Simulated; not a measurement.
## 2H-MoOS monolayer in a perpendicular field

Aim: how the 2H-MoOS monolayer screens a field along its normal, and what the field does to its bands. A positive field points along +c.

Main program and level: unnamed code; plane-wave DFT, PBE-D3(BJ), built-in PAW, in the first sound run; inputs show where later runs differ.

## 1. The starting structure

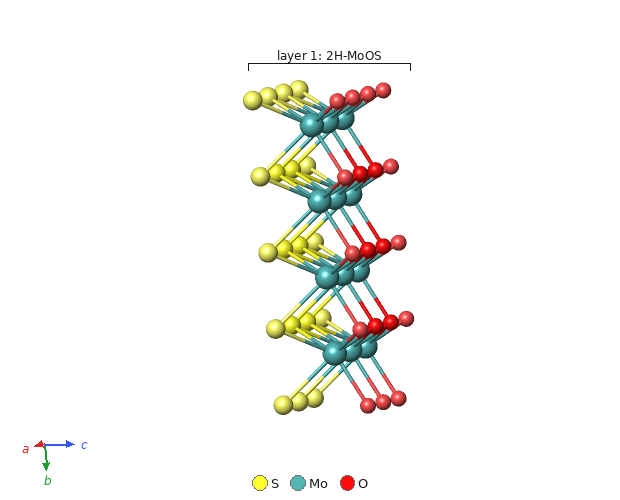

Start, viewed from the side, with the c axis across the page; sulfur yellow, molybdenum teal, oxygen red. 2×3×1 cells are drawn. Some periodic images of atoms are drawn too.

The cell holds 3 atoms: 1 S, 1 Mo and 1 O. Its edges and angles: a = 3.004 Å, b = 3.004 Å, c = 36.762 Å, α = 90.0°, β = 90.0°, γ = 120.0°. Vacuum lies along c.

Structure file:

```cif
data_structure
_symmetry_space_group_name_H-M 'P 1'
_symmetry_Int_Tables_number 1
_cell_length_a 3.0039
_cell_length_b 3.0039
_cell_length_c 36.7618
_cell_angle_alpha 90.000
_cell_angle_beta 90.000
_cell_angle_gamma 120.000
_cell_volume 287.27
loop_
_atom_site_label
_atom_site_type_symbol
_atom_site_fract_x
_atom_site_fract_y
_atom_site_fract_z
_atom_site_occupancy
S1 S 0.33333 0.66667 0.46108 1
Mo2 Mo 0.00000 0.00000 0.50838 1
O3 O 0.33333 0.66667 0.53892 1
```

## 2. Relaxation

The starting cell is a guess, so the in-plane lattice and the atoms are relaxed first, with the slab cut off from its images along the normal.

The input, input.yaml:

```yaml
crystal:
  lattice:
    - [3.003852, 0.0, 0.0]
    - [-1.501926, 2.6014121412, 0.0]
    - [0.0, 0.0, 36.7618158932]
  atoms:
    - { symbol: S, position: [0.3333333333, 0.6666666667, 0.4610762441] }
    - { symbol: Mo, position: [0.0, 0.0, 0.5083815921] }
    - { symbol: O, position: [0.3333333333, 0.6666666667, 0.5389237559] }
  periodic: [true, true, false]
kpoints:
  mp_grid: { grid: [12, 12, 1] }
hamiltonian:
  xc: pbe
  dispersion: d3bj
scf:
  occupations: { method: fermi_dirac, width: 0.05 }
  convergence: { dr2_threshold: 1.0e-09 }
relax:
  f_tol: 0.004
  max_steps: 90
  cell: {}
output:
  write_potential: true
  write_density: true
  volumetric_format: npy
```

On the command line:

```sh
dft run input.yaml --threads 2 --pin off --max-ram 3072MiB --backend cpu --events-out ev --progress --plain --runs-dir out
```

Numbers of over 12 decimals in the logs are rounded to 6 here.

The log of the run:

```text
Warning: relax.cell: scf.convergence.dr2_threshold = 1e-9 eV is looser than the 1.81349631353e-10 eV advised for a relaxation that steers and ends on the stress (1e-10 eV for each atom of the cell: 3, times the square of relax.cell.stress_2d_tol = 0.05 N/m over 12.9 Å (the atoms' height at the walk's start and 5 Å past either face), 3.887e-2 GPa, over a crystal's default 0.05). What an SCF threshold leaves in a stress goes as its square root, and in the free energy as the threshold itself, and one threshold admits the most on a small cell: [figures from the program's tests cut] Set scf.convergence.dr2_threshold to 1.81349631353e-10 eV or tighter. [rest of the remark cut]
Engine: dft, x86_64-unknown-linux-gnu
Pseudopotentials: kind: paw
Pseudopotential: S, paw, valence charge 6, recommended cutoff 420 eV (normal), S.paw
Pseudopotential: Mo, paw, valence charge 14, recommended cutoff 420 eV (normal), Mo.paw
Pseudopotential: O, paw, valence charge 6, recommended cutoff 420 eV (normal), O.paw
Functional definition: PBE
  parameter kappa = 0.804
  parameter beta = 0.066725
  exchange = pbe_x(kappa = kappa, mu = beta*pi^2/3)
  correlation = pbe_c(beta = beta)
Crystal: 3 atoms, lattice volume = 287.266 Å³
Basis set: ecut = 420 eV, 5439 PW (Γ), exchange–correlation on 48×48×500 points (8 copies of the dense FFT grid, shifted against one another)
Bands: 17, of which v1, the nominal top of the filled ones, is band 13 counted from 1 (12 counted from 0)
Symmetry: 6 space group operations
Space group: P3m1 (ITA 156), of the structure as read, at distance tolerance 6.6e-5 Å
k-points: 19 of 144 (time reversal used)
Non-local potential: S, projectors of the file, l = 0: 2, l = 1: 2, l = 2: 2
Non-local potential: Mo, projectors of the file, l = 0: 3, l = 1: 2, l = 2: 2, l = 3: 1
Non-local potential: O, projectors of the file, l = 0: 2, l = 1: 2, l = 2: 1
PAW form: soft (Blöchl's): semilocal exchange-correlation on the pseudo side does not see the compensation charge
PAW one-centre angular grid: S, 110 points (default); XC on 64 Gauss nodes
PAW one-centre angular grid: Mo, 590 points (default); XC on 64 Gauss nodes
PAW one-centre angular grid: O, 110 points (default); XC on 64 Gauss nodes
Initial density: superposition of atomic densities (neutral atoms: chi_scale 0, normalization atom), corrected by the library's trained network
Initial wavefunctions: pseudopotential atomic-orbital guess
Functional: x = pbe(κ = 0.804, μ = 0.219515), c = pbe(β = 0.066725)
SCF iter   1: F=—  HF=-6427.547176 eV  |F-HF|=—  |Δ(HF+E_count)|=         —  Δρ=3.84e-3  dr2=3.45e-2  ethr=1.77e-3  ⟨swp⟩=16.4  Hψ=3436  notcnv=0
preconditioner: auto → Resta (q_TF=auto, 1.828 Å⁻¹)  ε∞=2.1  [insulator: Δε(μ)=1.005 eV  Ē_g=9.052 eV  σ=0.050 eV  W_gap=1.00  n_scr=20 (ndim 8)  ℏωp=9.3 eV  f_vac=0.825  D(μ)=0.00/eV (n_scr^D=0)  ε∞_Penn≈2.1  vacuum switching on, ρ_ref=5.9e-3 e/Å³]
SCF iter   2: F=—  HF=-6427.546215 eV  |F-HF|=—  |Δ(HF+E_count)|=   9.61e-4  Δρ=2.19e-3  dr2=1.34e-2  ethr=1.33e-4  ⟨swp⟩=3.9  Hψ=941  notcnv=0
SCF iter   3: F=—  HF=-6427.550580 eV  |F-HF|=—  |Δ(HF+E_count)|=   4.37e-3  Δρ=1.87e-3  dr2=4.50e-2  ethr=5.15e-5  ⟨swp⟩=3.5  Hψ=783  notcnv=0  recentre
SCF iter   4: F=—  HF=-6427.547275 eV  |F-HF|=—  |Δ(HF+E_count)|=   3.31e-3  Δρ=7.77e-4  dr2=3.85e-3  ethr=5.15e-5  ⟨swp⟩=2.6  Hψ=535  notcnv=0
SCF iter   5: F=—  HF=-6427.547184 eV  |F-HF|=—  |Δ(HF+E_count)|=   9.06e-5  Δρ=3.56e-4  dr2=3.42e-4  ethr=1.48e-5  ⟨swp⟩=2.6  Hψ=546  notcnv=0
SCF iter   6: F=—  HF=-6427.547236 eV  |F-HF|=—  |Δ(HF+E_count)|=   5.16e-5  Δρ=9.16e-5  dr2=1.91e-5  ethr=1.31e-6  ⟨swp⟩=3.4  Hψ=726  notcnv=0
SCF iter   7: F=—  HF=-6427.547249 eV  |F-HF|=—  |Δ(HF+E_count)|=   1.29e-5  Δρ=4.13e-5  dr2=4.76e-6  ethr=7.36e-8  ⟨swp⟩=3.7  Hψ=802  notcnv=0
SCF iter   8: F=—  HF=-6427.547255 eV  |F-HF|=—  |Δ(HF+E_count)|=   6.48e-6  Δρ=1.21e-5  dr2=3.18e-7  ethr=1.83e-8  ⟨swp⟩=2.4  Hψ=532  notcnv=0
SCF iter   9: F=—  HF=-6427.547218 eV  |F-HF|=—  |Δ(HF+E_count)|=   3.70e-5  Δρ=2.94e-6  dr2=2.42e-8  ethr=1.22e-9  ⟨swp⟩=3.1  Hψ=729  notcnv=0
SCF iter  10: F=-6427.547218 eV  HF=-6427.547218 eV  |F-HF|=4.73e-11  |Δ(HF+E_count)|=   2.79e-9  Δρ=4.28e-7  dr2=3.95e-10  ethr=3.85e-12  ⟨swp⟩=12.1  Hψ=3287  notcnv=0
SCF 1 converged in 10 iterations: F = -6427.547218 eV  dr2 = 3.95e-10
  greatest PAW one-centre occupation: 0.998 electrons in one spin orbital (limit 2), on the Mo atom at site 1 (counted from 0), in its partial waves of l = 0
relax step   1: F+E_penalty+E_count = -6427.54721806 eV  Δ(F+E_penalty+E_count) = +0.000e0 eV  max|allowed force component| = 2.085e0 eV/Å  Δτ_max = 0.0000 Å  P = -3.086 N/m  Ω = 287.266 Å³  fix = [c, alpha, beta]  reactions: c -0.000 N/m  (10 SCF iters, accepted)
Crystal: 3 atoms, lattice volume = 283.971 Å³
Basis set: ecut = 420 eV, 5391 PW (Γ), exchange–correlation on 48×48×500 points (8 copies of the dense FFT grid, shifted against one another)
Initial density: handed on by an earlier stage of this run
Initial wavefunctions: those handed on with the density
iter 1 solved again at ethr=8.93e-5 eV; its pass at ethr=3.10e-3 eV (dr2=2.32e-2 eV) is discarded
SCF iter   1: F=—  HF=-6427.660923 eV  |F-HF|=—  |Δ(HF+E_count)|=         —  Δρ=3.63e-3  dr2=2.79e-2  ethr=8.93e-5  ⟨swp⟩=3.4  Hψ=3497  notcnv=0
eigensolver tolerance schedule calibrated: the retry pair's looser diagonalisation under-reported the residual by θ = 0.17 (0.11/decade); ethr = c·dr2/N_el runs at the constant in force after the calibration composes with the one it found (an armed cap, an earlier calibration), c = 8.6e-2
preconditioner: auto → Resta (q_TF=auto, 1.832 Å⁻¹)  ε∞=2.0  [insulator: Δε(μ)=1.090 eV  Ē_g=9.394 eV  σ=0.050 eV  W_gap=1.00  n_scr=20 (ndim 8)  ℏωp=9.3 eV  f_vac=0.829  D(μ)=0.00/eV (n_scr^D=0)  ε∞_Penn≈2.0  vacuum switching on, ρ_ref=6.4e-3 e/Å³]
SCF iter   2: F=—  HF=-6427.659033 eV  |F-HF|=—  |Δ(HF+E_count)|=   1.89e-3  Δρ=2.12e-3  dr2=2.65e-2  ethr=8.93e-5  ⟨swp⟩=3.4  Hψ=610  notcnv=0
SCF iter   3: F=—  HF=-6427.659748 eV  |F-HF|=—  |Δ(HF+E_count)|=   7.15e-4  Δρ=1.70e-3  dr2=3.49e-2  ethr=8.75e-5  ⟨swp⟩=3.3  Hψ=642  notcnv=0
SCF iter   4: F=—  HF=-6427.656560 eV  |F-HF|=—  |Δ(HF+E_count)|=   3.19e-3  Δρ=4.55e-4  dr2=5.28e-4  ethr=8.75e-5  ⟨swp⟩=2.3  Hψ=573  notcnv=0
SCF iter   5: F=—  HF=-6427.656679 eV  |F-HF|=—  |Δ(HF+E_count)|=   1.18e-4  Δρ=2.36e-4  dr2=1.12e-4  ethr=1.74e-6  ⟨swp⟩=3.5  Hψ=749  notcnv=0
SCF iter   6: F=—  HF=-6427.656670 eV  |F-HF|=—  |Δ(HF+E_count)|=   8.90e-6  Δρ=6.13e-5  dr2=1.57e-5  ethr=3.70e-7  ⟨swp⟩=3.2  Hψ=658  notcnv=0
[...]
preconditioner: auto → Resta (q_TF=auto, 1.834 Å⁻¹)  ε∞=2.0  [insulator: Δε(μ)=1.268 eV  Ē_g=9.327 eV  σ=0.050 eV  W_gap=1.00  n_scr=20 (ndim 8)  ℏωp=9.4 eV  f_vac=0.826  D(μ)=0.00/eV (n_scr^D=0)  ε∞_Penn≈2.0  vacuum switching on, ρ_ref=6.3e-3 e/Å³]
SCF iter   2: F=—  HF=-6427.670587 eV  |F-HF|=—  |Δ(HF+E_count)|=   5.94e-4  Δρ=7.48e-4  dr2=1.00e-3  ethr=1.28e-5  ⟨swp⟩=2.9  Hψ=503  notcnv=0
SCF iter   3: F=—  HF=-6427.670628 eV  |F-HF|=—  |Δ(HF+E_count)|=   4.10e-5  Δρ=6.17e-4  dr2=1.42e-3  ethr=3.86e-6  ⟨swp⟩=2.8  Hψ=604  notcnv=0
SCF iter   4: F=—  HF=-6427.670443 eV  |F-HF|=—  |Δ(HF+E_count)|=   1.85e-4  Δρ=1.22e-4  dr2=1.18e-4  ethr=3.86e-6  ⟨swp⟩=3.4  Hψ=567  notcnv=0
SCF iter   5: F=—  HF=-6427.670436 eV  |F-HF|=—  |Δ(HF+E_count)|=   7.47e-6  Δρ=8.12e-5  dr2=4.57e-5  ethr=4.55e-7  ⟨swp⟩=3.1  Hψ=556  notcnv=0
SCF iter   6: F=—  HF=-6427.670436 eV  |F-HF|=—  |Δ(HF+E_count)|=   6.91e-7  Δρ=4.11e-5  dr2=1.18e-5  ethr=1.76e-7  ⟨swp⟩=1.4  Hψ=362  notcnv=0
SCF iter   7: F=—  HF=-6427.670437 eV  |F-HF|=—  |Δ(HF+E_count)|=   3.19e-7  Δρ=8.48e-6  dr2=1.44e-7  ethr=4.52e-8  ⟨swp⟩=3.0  Hψ=550  notcnv=0
SCF iter   8: F=—  HF=-6427.670400 eV  |F-HF|=—  |Δ(HF+E_count)|=   3.69e-5  Δρ=2.52e-6  dr2=2.76e-8  ethr=5.54e-10  ⟨swp⟩=3.8  Hψ=792  notcnv=0
SCF iter   9: F=—  HF=-6427.670400 eV  |F-HF|=—  |Δ(HF+E_count)|=   3.51e-9  Δρ=1.06e-6  dr2=7.57e-9  ethr=1.06e-10  ⟨swp⟩=2.7  Hψ=553  notcnv=0
SCF iter  10: F=-6427.670400 eV  HF=-6427.670400 eV  |F-HF|=1.23e-10  |Δ(HF+E_count)|=   1.10e-9  Δρ=2.18e-7  dr2=1.81e-10  ethr=3.85e-12  ⟨swp⟩=11.4  Hψ=3138  notcnv=0
SCF 3 converged in 10 iterations: F = -6427.670400 eV  dr2 = 1.81e-10
relax step   3: F+E_penalty+E_count = -6427.67039972 eV  Δ(F+E_penalty+E_count) = -1.373e-2 eV  max|allowed force component| = 1.452e-1 eV/Å  Δτ_max = 0.0343 Å  P = +0.085 N/m  Ω = 282.179 Å³  energy of the carried Pulay correction = +1.393e-3 eV  fix = [c, alpha, beta]  reactions: c +0.000 N/m  (10 SCF iters, accepted)
[...]
relax step   4: F+E_penalty+E_count = -6427.67114952 eV  Δ(F+E_penalty+E_count) = -7.498e-4 eV  max|allowed force component| = 5.072e-2 eV/Å  Δτ_max = 0.0074 Å  P = +0.084 N/m  Ω = 282.829 Å³  energy of the carried Pulay correction = +1.214e-3 eV  fix = [c, alpha, beta]  reactions: c +0.000 N/m  (9 SCF iters, accepted)
[...]
relax step   5: F+E_penalty+E_count = -6427.67113745 eV  Δ(F+E_penalty+E_count) = +1.208e-5 eV  max|allowed force component| = 5.008e-3 eV/Å  Δτ_max = 0.0009 Å  P = -0.032 N/m  Ω = 283.043 Å³  energy of the carried Pulay correction = +1.155e-3 eV  fix = [c, alpha, beta]  reactions: c -0.000 N/m  (8 SCF iters, accepted)
[...]
relax step   6: F+E_penalty+E_count = -6427.67116010 eV  Δ(F+E_penalty+E_count) = -2.265e-5 eV  max|allowed force component| = 1.898e-3 eV/Å  Δτ_max = 0.0001 Å  P = +0.007 N/m  Ω = 282.967 Å³  energy of the carried Pulay correction = +1.176e-3 eV  fix = [c, alpha, beta]  reactions: c +0.000 N/m  (6 SCF iters, accepted)
Basis set: ecut = 420 eV, 5391 PW (Γ), exchange–correlation on 40×40×500 points (8 copies of the dense FFT grid, shifted against one another)
Initial wavefunctions: pseudopotential atomic-orbital guess (no wavefunctions were taken with the density)
iter 1 solved again at ethr=2.17e-7 eV; its pass at ethr=3.10e-3 eV (dr2=5.64e-5 eV) is discarded
SCF iter   1: F=—  HF=-6427.670154 eV  |F-HF|=—  |Δ(HF+E_count)|=         —  Δρ=3.35e-5  dr2=5.23e-7  ethr=2.17e-7  ⟨swp⟩=6.8  Hψ=5245  notcnv=0
SCF iter   2: F=—  HF=-6427.670122 eV  |F-HF|=—  |Δ(HF+E_count)|=   3.17e-5  Δρ=1.80e-5  dr2=6.62e-7  ethr=2.01e-9  ⟨swp⟩=3.5  Hψ=768  notcnv=0
SCF iter   3: F=—  HF=-6427.670122 eV  |F-HF|=—  |Δ(HF+E_count)|=   1.07e-7  Δρ=1.32e-5  dr2=6.46e-7  ethr=2.01e-9  ⟨swp⟩=2.7  Hψ=531  notcnv=0
SCF iter   4: F=—  HF=-6427.670122 eV  |F-HF|=—  |Δ(HF+E_count)|=   1.03e-8  Δρ=4.01e-6  dr2=1.14e-7  ethr=2.01e-9  ⟨swp⟩=3.1  Hψ=527  notcnv=0
SCF iter   5: F=—  HF=-6427.670122 eV  |F-HF|=—  |Δ(HF+E_count)|=   2.34e-9  Δρ=1.61e-6  dr2=2.96e-9  ethr=4.39e-10  ⟨swp⟩=2.8  Hψ=528  notcnv=0
SCF iter   6: F=-6427.670122 eV  HF=-6427.670122 eV  |F-HF|=2.36e-10  |Δ(HF+E_count)|=   1.29e-9  Δρ=4.92e-7  dr2=2.36e-10  ethr=3.85e-12  ⟨swp⟩=16.6  Hψ=3293  notcnv=0
SCF 7 converged in 6 iterations: F = -6427.670122 eV  dr2 = 2.36e-10
relax step   7: F+E_penalty+E_count = -6427.67012245 eV  Δ(F+E_penalty+E_count) = +1.038e-3 eV  max|allowed force component| = 1.913e-3 eV/Å  Δτ_max = 0.0000 Å  P = -0.020 N/m  Ω = 282.967 Å³  fix = [c, alpha, beta]  reactions: c -0.000 N/m  stress off target by 1.99e-2 N/m on what of the cell is left free  SCF on the basis re-selected at this cell (its energy is not comparable with the rows above)  (6 SCF iters)
basis re-selected at this cell: Δ(F+E_penalty+E_count) = +1.038e-3 eV, ΔP = -0.027 N/m vs the last step (what re-selecting the basis moved, of the pressure what is left beyond the Pulay correction that the steps carried, after the strain that the cell walked since its last selection, with what the two solves' SCF thresholds leave and, on support functions, any second-order correction that the steps lacked; it is no measure of the basis error at this ecutwfc). The dense FFT grid was sized anew with the basis: this SCF ran on 20×20×250 points, the steps before it on 24×24×250, so part of this shift can come from that change (see relax.cell in the input reference). [rest of the remark cut]
SCF converged after 6 iterations
Free energy (F): -6427.670122 eV
Harris-Foulkes:  -6427.670122 eV  (|F-HF|=2.36e-10)
Internal energy: -6427.670122 eV  (E = F + TS)
E sigma→0 (E₀):  -6427.670122 eV
Entropy (-TS):   -0.000000 eV (-0.000 meV/atom)
Fermi energy:    -5.245437 eV
--- Per-component energies (eV) ---
  E_band       = -610.638496
  E_kinetic    = 723.059337
  E_local      = -64698.989505  (includes V_loc(G=0)·N_el)
  E_nonlocal   = 217.841837
  E_hartree    = 31870.847831
  E_xc         = -354.794010
  E_vxc        = -411.171446  (∫ρ·V_xc dr)
  E_paw        = -3958.507702  (= ΣΔE_a)
  E_vpaw       = -183.076652  (= ΣTr[D̂ρ^β])
  E_aug_tail   = 0.002468  (compensation charges beyond the density's cutoff)
  E_ewald      = 29773.590142
  E_disp       = -0.720522  (pairwise vdW)
  E_smearing   = -0.000000  (= −TS)
  E_closure    = -0.000000  (closes the sum)
  Σ components = -6427.670122   (vs F -6427.670122, Δ=0.00e0)
--- Forces (eV/Å), atoms counted from 1 ---
  atom   1  S     -0.00000000    -0.00000000    -0.00191290
  atom   2  Mo     0.00000000    -0.00000000     0.00177831
  atom   3  O      0.00000000    -0.00000000     0.00013348
  max |Σ_I F_I| component: 1.12e-6 eV/Å
--- 2D stress c σ (N/m, compression-positive) ---
       -0.019935       0.000000      -0.000000
        0.000000      -0.019935       0.000000
       -0.000000       0.000000      -0.000000
  P = ½ c Tr σ = -0.0199 N/m
--- Band table (eV; the first three rows and the last of 19) ---
  k-point 0: bands = [... 9 lower, -9.0979, -7.9702, -7.9702, -5.8342, -3.7215, -3.7215, -3.1006, -3.1006]
  k-point 1: bands = [... 9 lower, -9.1267, -8.1225, -8.0755, -5.9559, -3.7772, -3.6786, -3.3393, -3.0402]
  k-point 2: bands = [... 9 lower, -9.4566, -8.3480, -8.2643, -6.3709, -3.9826, -3.7237, -3.4464, -2.7396]
  k-point 18: bands = [... 9 lower, -10.5662, -9.6189, -8.8626, -6.8311, -4.6377, -3.0119, -2.4394, -1.7221]
  the weakly bound empty levels are not read free of the cell's end (no_gap_told)
--- Relaxed structure (6 steps of the walk, 6 accepted, 1 SCFs on fresh bases) ---
  F+E_penalty+E_count = -6427.67012245 eV   max|allowed force component| = 1.913e-3 eV/Å   (the final SCF, on the basis selected at the relaxed cell)
  cell:  # Å, volume = 282.9672 Å³
    - [2.981290, 0.0, 0]
    - [-1.490645, 2.581873, 0]
    - [0, 0, 36.7618158932]
  atoms:
    - { symbol: S, position: [0.333333, 0.666667, 0.462766] }
    - { symbol: Mo, position: [-1.9679866079005505e-18, -3.7007434155248937e-17, 0.507127] }
    - { symbol: O, position: [0.333333, 0.666667, 0.538488] }
```

The job ended after 34 s (2 threads of AMD EPYC 7B13 (Zen 3), shared host; peak memory 0.58 GiB).

The steps of the relaxation:

```
step  energy less that of the first step (eV)  largest force component (eV/Å)  volume (Å³)
   1                                   0.0000                          2.0851       287.27
   2                                  -0.1095                          0.7630       283.97
   3                                  -0.1232                          0.1452       282.18
   4                                  -0.1239                          0.0507       282.83
   5                                  -0.1239                          0.0050       283.04
   6                                  -0.1239                          0.0019       282.97
  7*                                  -0.1229                          0.0019       282.97
```

Relaxation steps marked * repeat the geometry before them on a plane-wave basis chosen anew for their cell, so energy and pressure can jump there.

Forces are held to the 6 operations that the run works with; a distortion that breaks them can't arise in this run.

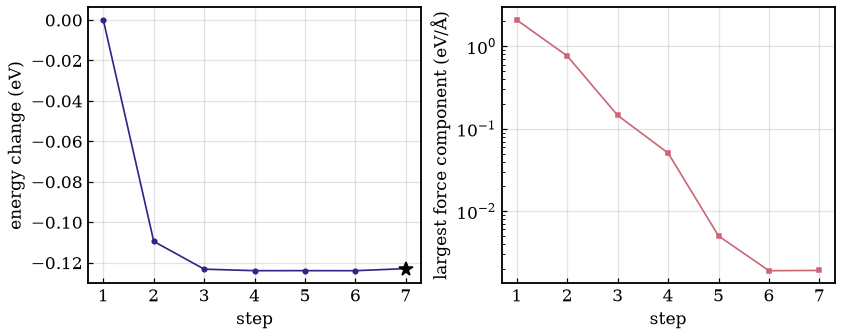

Energy and largest force along the relaxation. Stars mark steps on a basis chosen anew.

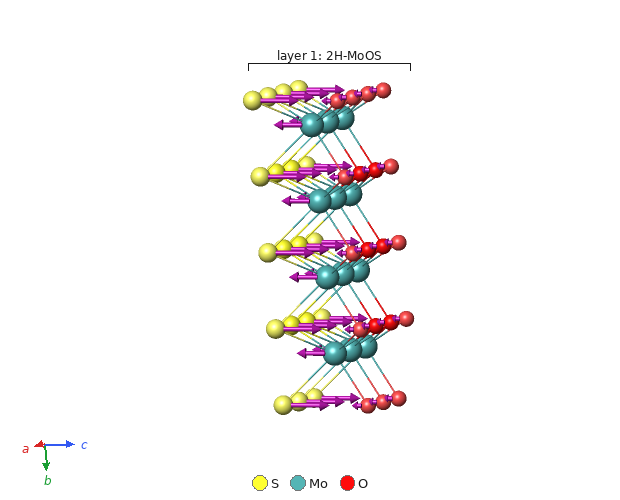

Displacements in the relaxation, exaggerated, measured against the changing cell; the longest in the cell stands for 0.06 Å. 2×3×1 cells are drawn. Some periodic images of atoms are drawn too.

```
cell as run  before  after  change
      a (Å)   3.004  2.981  -0.8 %
      b (Å)   3.004  2.981  -0.8 %
```

The atoms that moved most (Å, along periodic axes as changes of fractional coordinates times the final cell, across vacuum about the mean position):

```
atom     dx     dy      dz  length
  S1  0.000  0.000   0.062   0.062
 Mo2  0.000  0.000  -0.046   0.046
  O3  0.000  0.000  -0.016   0.016
```

The relaxed structure:

```cif
data_structure
_symmetry_space_group_name_H-M 'P 1'
_symmetry_Int_Tables_number 1
_cell_length_a 2.9813
_cell_length_b 2.9813
_cell_length_c 36.7618
_cell_angle_alpha 90.000
_cell_angle_beta 90.000
_cell_angle_gamma 120.000
_cell_volume 282.97
loop_
_atom_site_label
_atom_site_type_symbol
_atom_site_fract_x
_atom_site_fract_y
_atom_site_fract_z
_atom_site_occupancy
S1 S 0.33333 0.66667 0.46277 1
Mo2 Mo 0.00000 0.00000 0.50713 1
O3 O 0.33333 0.66667 0.53849 1
```

The lattice constant a goes from 3.004 to 2.981 Å.

(Part 1 of 3 ends here.)

[Logs are printed without paths, hosts, clocks, repeated set-up lines and the standing remarks that a program may print on its own settings, such as how far it seeks lower states.]

[Hosts, paths, dates, database ids (printed as entryN), source tags and the programs' standing remarks are cut or masked in the printed files.]

[Maps of the electrostatic potential energy from the program leave out the sawtooth potential of an applied field or a dipole correction, so their vacuum need not be flat; planar profiles and work functions include it.]
